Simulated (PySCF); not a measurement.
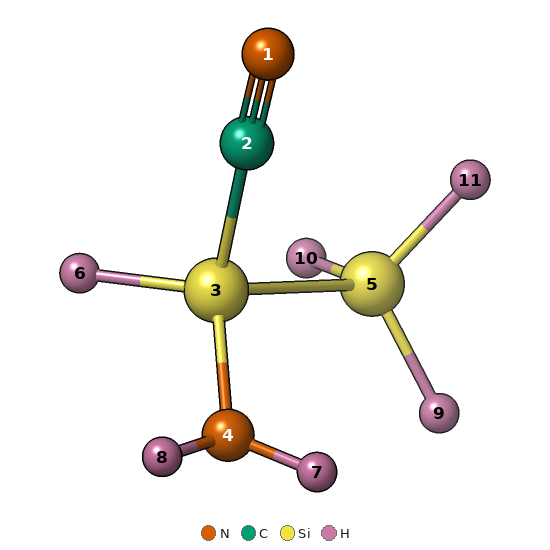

The geometry was computed by an optimisation with PBE0-D3(BJ)/def2-SVP. No frequency run is at hand to confirm it as a minimum.

Estimate the angles N1–C2–Si3, C2–Si3–N4, C2–Si3–Si5, C2–Si3–H6, N4–Si3–Si5, N4–Si3–H6, Si5–Si3–H6, Si3–N4–H7, Si3–N4–H8, Si3–Si5–H9, Si3–Si5–H10, Si3–Si5–H11.

```csv
angle,degrees
N1–C2–Si3,178.2
C2–Si3–N4,113.4
C2–Si3–Si5,106.5
C2–Si3–H6,104.1
N4–Si3–Si5,110.0
N4–Si3–H6,108.9
Si5–Si3–H6,113.9
Si3–N4–H7,119.8
Si3–N4–H8,119.8
Si3–Si5–H9,108.7
Si3–Si5–H10,109.8
Si3–Si5–H11,110.4
```

The PBE0-D3(BJ)/def2-SVP geometry optimisation behind this (11 atoms in its input) needed 20 s on one thread (processor not recorded).
